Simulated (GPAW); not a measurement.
## Run report: AlHClF, property calculation

The run: property calculation of AlHClF. Method and program: PBE/real-space grid, RKS, scalar-relativistic datasets (GPAW 26.7.0).

The geometry comes from this level: GFN2-xTB.

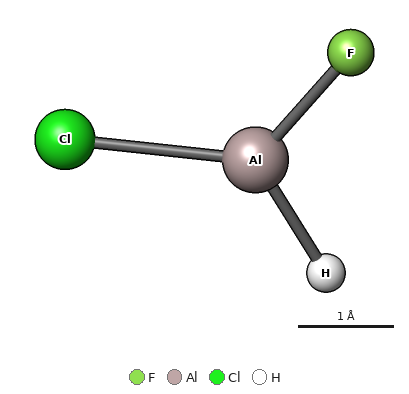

The structure as given in the input (ball-and-stick view, seen at a tilt). Sticks mark near contacts. Bond lengths as drawn: Al–Cl 2.02 Å, Al–F 1.65 Å and Al–H 1.51 Å.

**Key numbers**

| quantity | value |
| --- | --- |
| outcome | converged |
| energy relative to the program's reference atoms | −16.0703 eV |
| largest force | 1.455 eV/Å |
| HOMO | −8.22 eV |
| LUMO | −1.88 eV |
| dipole moment | 1.11 D |
| hardware | 1 thread of Intel Xeon @ 2.50GHz (Skylake/Cascade Lake), 189 GiB of memory available, shared host |
| wall time | 61 s |
| peak memory | 0.6 GiB |

**The input (mol.py)**
```python
import numpy as np
from ase.io import read
from ase.units import Debye
from gpaw import GPAW

# Set up the molecule
atoms = read('mol.xyz')
atoms.center(vacuum=4.5)

# Ground state
calc = GPAW(mode='fd', h=0.18, xc='PBE', maxiter=150, txt='-')
atoms.calc = calc

energy = atoms.get_potential_energy()
print(f'Energy                  {energy:.5f} eV')
forces = atoms.get_forces()
print('Forces (eV/Ang)')
for symbol, f in zip(atoms.symbols, forces):
    print(f'{symbol:2} {f[0]:9.4f} {f[1]:9.4f} {f[2]:9.4f}')
dipole = atoms.get_dipole_moment() / Debye
print(f'Dipole: {np.linalg.norm(dipole):.3f} D')
homo, lumo = calc.get_homo_lumo()
print(f'HOMO = {homo:.3f} eV')
print(f'LUMO                    {lumo:.3f} eV')
print(f'Gap: {lumo - homo:.3f} eV')
```

**File mol.xyz**
```
4

F      0.511540    -0.961280     1.247950
Al     0.062570     0.041320     0.018420
Cl    -1.614690    -0.246020    -1.063620
H      1.040570     1.165980    -0.202740
```

Command:
```bash
OMP_NUM_THREADS=1 python mol.py
```

**The program's output**
```
__  _  _
 | _ |_)|_||  |
 |__||  | ||/\| - 26.7.0

units:  Angstrom and eV
cores:  1
OpenMP: False

Versions:
  Python: 3.12.14
  ASE:    3.29.0
  Numpy:  2.5.5
  Scipy:  1.18.1
  Libxc:  7.0.0

Input parameters:
  mode=FD(),
  h=0.18,
  maxiter=150,
  xc=XC(name='PBE')

Diagonalizing LCAO Hamiltonian
Converting LCAO to fd mode
        .----------------------------.
       /|                            |
      / |                            |
     /  |                            |
    /   |                            |
   /    |                            |
  /     |                            |
 *      |                            |
 |      |                            |
 |      |                            |
 |      |           F  H             |
 |      |           Al               |
 |      |      Cl                    |
 |      |                            |
 |      .----------------------------.
 |     /                            /
 |    /                            /
 |   /                            /
 |  /                            /
 | /                            /
 |/                            /
 *----------------------------*

Atoms  # Å, Bohr magnetons
|   | symbol |        x |        y |        z |    initial magnetic moments |
|---|--------|----------|----------|----------|-----------------------------|
| 0 |      F | 6.626230 | 4.500000 | 6.811570 | ( 0.0000,  0.0000,  0.0000) |
| 1 |     Al | 6.177260 | 5.502600 | 5.582040 | ( 0.0000,  0.0000,  0.0000) |
| 2 |     Cl | 4.500000 | 5.215260 | 4.500000 | ( 0.0000,  0.0000,  0.0000) |
| 3 |      H | 7.155260 | 6.627260 | 5.360880 | ( 0.0000,  0.0000,  0.0000) |

Unit cell  # Å
| periodic |         x |         y |         z |   lengths |    angles |
|----------|-----------|-----------|-----------|-----------|-----------|
|       no | 11.655260 |  0.000000 |  0.000000 | 11.655260 | 90.000000 |
|       no |  0.000000 | 11.127260 |  0.000000 | 11.127260 | 90.000000 |
|       no |  0.000000 |  0.000000 | 11.311570 | 11.311570 | 90.000000 |

Number of symmetries: 1
Symmetry operations  # r_c * U_cc + t_c -> r_c
|   | kind |            matrix            |
|---|------|------------------------------|
| 0 |  E   |  1, 0, 0,  0, 1, 0,  0, 0, 1 |

BZ-sampling:
  Number of BZ points: 1
  Number of IBZ points: 1

  Monkhorst-Pack size: [1, 1, 1]
  Monkhorst-Pack shift: [0, 0, 0]

K-points  # in reciprocal-cell coordinates
|   |                                coordinates |     weight |
|---|--------------------------------------------|------------|
| 0 | (  0.00000000,   0.00000000,   0.00000000) | 1.00000000 |

Uniform wave function grid shape: (np.int64(63), np.int64(59), np.int64(63))
Spin-components: 1 (collinear spins)
Bands:           13
Projectors:      18
Spin-degeneracy: 2
Datatype:        float64

  Storage: CPU
  Wave functions: 24_353_784 bytes (24_353_784 per core)

Parallelization:
  kpt:    1
  domain: 1
  band:   1

Density:
  Valence electrons: 18.0
  Components: 1
  Grid points: [64 60 64]
  Charge: 0.0  # |e|

Potential:
  Grid points: [64 60 64]

species:
  F:
    name:    Fluorine
    Z:       9.0
    valence: 7
    core:    2
    charge:  0.0  # [|e|]
    file:    F.PBE.gz
    compensation charges:
      type: gauss
      rc: 0.20  # [Å]
      lmax: 2
    cutoffs:
      filter: 1.14  # [Å]
      core: 0.74  # [Å]
    projectors
    | kind |    occ | energy [eV] | rcut [Å] |
    |------|--------|-------------|----------|
    |   2s |  2.000 |     -29.898 |    0.635 |
    |   2p |  5.000 |     -11.110 |    0.635 |
    |    s |        |      -2.687 |    0.635 |
    |    p |        |      16.102 |    0.635 |
    |    d |        |       0.000 |    0.635 |

    Using partial waves for F as LCAO basis

  Al:
    name:    Aluminium
    Z:       13.0
    valence: 3
    core:    10
    charge:  0.0  # [|e|]
    file:    Al.PBE.gz
    compensation charges:
      type: gauss
      rc: 0.34  # [Å]
      lmax: 2
    cutoffs:
      filter: 1.91  # [Å]
      core: 2.36  # [Å]
    projectors
    | kind |    occ | energy [eV] | rcut [Å] |
    |------|--------|-------------|----------|
    |   3s |  2.000 |      -7.753 |    1.085 |
    |   3p |  1.000 |      -2.712 |    1.085 |
    |    s |        |      19.459 |    1.085 |
    |    p |        |      24.499 |    1.085 |
    |    d |        |       0.000 |    1.085 |

    Using partial waves for Al as LCAO basis

  Cl:
    name:    Chlorine
    Z:       17.0
    valence: 7
    core:    10
    charge:  0.0  # [|e|]
    file:    Cl.PBE.gz
    compensation charges:
      type: gauss
      rc: 0.25  # [Å]
      lmax: 2
    cutoffs:
      filter: 1.40  # [Å]
      core: 1.49  # [Å]
    projectors
    | kind |    occ | energy [eV] | rcut [Å] |
    |------|--------|-------------|----------|
    |   3s |  2.000 |     -20.689 |    0.794 |
    |   3p |  5.000 |      -8.594 |    0.794 |
    |    s |        |       6.523 |    0.794 |
    |    p |        |      18.617 |    0.794 |
    |    d |        |       0.000 |    0.794 |

    Using partial waves for Cl as LCAO basis

  H:
    name:    Hydrogen
    Z:       1.0
    valence: 1
    core:    0
    charge:  0.0  # [|e|]
    file:    H.PBE.gz
    compensation charges:
      type: gauss
      rc: 0.15  # [Å]
      lmax: 2
    cutoffs:
      filter: 0.85  # [Å]
      core: 0.53  # [Å]
    projectors
    | kind |    occ | energy [eV] | rcut [Å] |
    |------|--------|-------------|----------|
    |   1s |  1.000 |      -6.494 |    0.476 |
    |    s |        |      20.717 |    0.476 |
    |    p |        |       0.000 |    0.476 |

    Using partial waves for H as LCAO basis

Reference energy: -21884.943608  # eV

eigensolver:
  PPCG
  Converge bands: occupied
  niter=2

density mixing:
  MSR1-Mixer
  Pratt-step length: 0.05
  Maximum mixing coefficient: 0.75
  Old densities: 10
  SVD Regularization: 0.005
  Good broyden scale: 1.0
  Trust region scale: 1.0
  Backstep threshold: 4.0
  History deletion threshold: 6.0
  Fourier metric: weight=20.0, sigma=0.015

occupation numbers:
  # Zero width

FastPoissonSolver using
    Stencil: 6*3+1=19 point O(h^6) finite-difference Laplacian
    FFT axes: []
    FST axes: [np.int64(1), np.int64(0), np.int64(2)]

xc functional:
  name: PBE with 2 nearest neighbor stencil
interpolation: tri-quintic # 5. degree polynomial

Initialization done in: 6.276 s

convergence criteria:
- Maximum [total energy] change in last 3 cyles: 0.0005 eV / valence electron
- Maximum integral of absolute [dens]ity change: 0.0001 electrons / valence electron
- Maximum integral of absolute [eigenst]ate change: 4e-08 eV^2 / valence electron
maximum number of iterations: 150

SCF iterations
|iter     |     time |      energy | eigst |  dens |
|---------|----------|-------------|-------|-------|
|iter:   1| 00:00:09 |  -17.612213 | +0.79 |       |
|iter:   2| 00:00:13 |  -17.339303 | -0.24 | -0.83 |
|iter:   3| 00:00:17 |  -16.093966 | +0.25 | -0.87 |
|iter:   4| 00:00:20 |  -16.069497 | -0.53 | -1.33 |
|iter:   5| 00:00:23 |  -16.068963 | -1.52 | -1.75 |
|iter:   6| 00:00:27 |  -16.070228c| -2.15 | -2.17 |
|iter:   7| 00:00:31 |  -16.070284c| -3.05 | -2.81 |
|iter:   8| 00:00:35 |  -16.070307c| -3.86 | -3.25 |
|iter:   9| 00:00:39 |  -16.070307c| -4.42 | -3.77 |
|iter:  10| 00:00:43 |  -16.070307c| -5.23 | -4.12c|
|iter:  11| 00:00:48 |  -16.070308c| -5.81 | -4.53c|
|iter:  12| 00:00:52 |  -16.070308c| -6.51 | -4.83c|
|iter:  13| 00:00:56 |  -16.070308c| -7.21 | -5.58c|
|iter:  14| 00:00:59 |  -16.070308c| -7.64c| -5.84c|

Converged in 14 steps
SCF loop duration: 52.315 s (3.737 s/step)
Energy contributions relative to reference atoms: (reference = -21884.943608)

Energy contributions:
  Kinetic:          25.920827
  Coulomb:         -25.425936
  Zero:              0.370626
  External:          0.000000
  Xc:              -16.935825
  Entropy:           0.000000
  Spinorbit:         0.000000
  ----------------------------
  Free energy:     -16.070308
  Extrapolated:    -16.070308

dipole moment: (-0.002892, 0.176041, -0.150240)  # |e|*Ang

Fermi level: -5.049
Eigenvalues  # (at kpt = [0.000, 0.000, 0.000])
| band index |      eig [eV] | occ [0-2] |
|------------|---------------|-----------|
|          0 |       -28.706 |     2.000 |
|          1 |       -20.943 |     2.000 |
|          2 |       -11.596 |     2.000 |
|          3 |       -10.217 |     2.000 |
|          4 |        -9.917 |     2.000 |
|          5 |        -9.854 |     2.000 |
|          6 |        -8.692 |     2.000 |
|          7 |        -8.661 |     2.000 |
|          8 |        -8.222 |     2.000 |
|          9 |        -1.875 |     0.000 |
|         10 |        -1.405 |     0.000 |
|         11 |        -0.049 |     0.000 |
|         12 |         0.600 |     0.000 |

Gap: 6.347 eV
Transition (v -> c):
  (s=0, k=0, n=8, [0.00, 0.00, 0.00]) -> (s=0, k=0, n=9, [0.00, 0.00, 0.00])
No difference between direct/indirect transitions
vacuum-level: 0.000  # V
Energy                  -16.07031 eV

Forces  # eV/Ang
|        x |        y |        z |
|----------|----------|----------|
|  0.12771 | -0.33344 |  0.46791 |  # F    0
|  0.69040 | -0.03674 |  0.55701 |  # Al   1
| -1.22217 | -0.27711 | -0.73996 |  # Cl   2
|  0.57771 |  0.85993 | -0.29620 |  # H    3

Force computation time: 0.160  # s
Forces (eV/Ang)
F     0.1277   -0.3334    0.4679
Al    0.6904   -0.0367    0.5570
Cl   -1.2222   -0.2771   -0.7400
H     0.5777    0.8599   -0.2962
Dipole: 1.112 D
HOMO = -8.222 eV
LUMO                    -1.875 eV
Gap: 6.347 eV
```

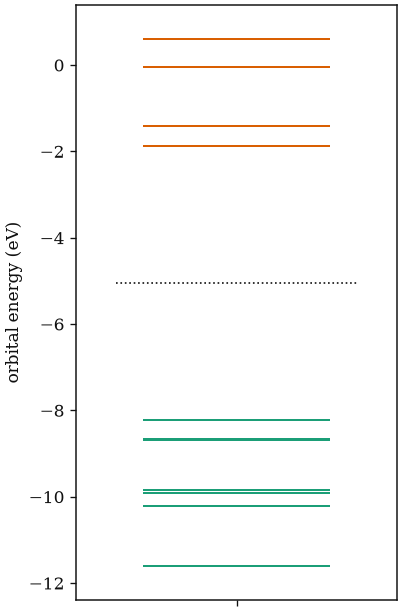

Orbital energies near the frontier; the dotted line parts filled from empty levels, and levels within 0.02 eV of each other stand side by side. Highest filled −8.22 eV, lowest empty −1.88 eV, 6.34 eV apart.
